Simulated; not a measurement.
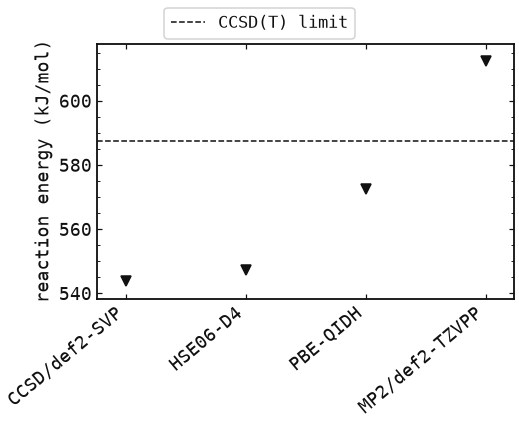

Electronic reaction energy of GeSiH₄OCl₂ (Cl[SiH](Cl)[O][GeH3]) → GeH₃O ([O][GeH3]) [doublet] + SiHCl₂ (Cl[SiH]Cl) [doublet] (SMILES in brackets) at several levels (functionals in def2-TZVPP unless a basis is named), isolated molecules at PBE0-D4 triple-zeta geometries, minima by their frequencies, no zero-point or thermal terms. The line is frozen-core CCSD(T) at the basis limit (MP2 extrapolated from triple and quadruple zeta, plus CCSD(T) less MP2 in a smaller set). PBE-QIDH holds a correlation term that converges slowly with the basis, so part of the distance to the limit is basis error. No dispersion term is added to PBE-QIDH. The distance of CCSD/def2-SVP and MP2/def2-TZVPP to the limit includes basis error. The limit lies 15.6 kJ/mol from CCSD(T)/def2-TZVPP, so the line itself is uncertain by a part of that.

**Which level comes closest to the line (CCSD(T) limit), and which misses most?**

Closest PBE-QIDH (572.4 kJ/mol), against 587.4 kJ/mol; farthest CCSD/def2-SVP (543.6 kJ/mol).

**What do zero-point energy and temperature add?**

Zero-point change −14.6 kJ/mol; at 298.15 K and 1 bar the CCSD(T) limit plus thermal terms gives an enthalpy of reaction of 574.2 and a free energy of 526.1 kJ/mol (harmonic PBE0-D4 modes, ideal gas).

Note: no scalar relativity up to krypton; outer-core shells are correlated without core-valence functions, which makes the correlated values less sure; one conformer of each flexible molecule.
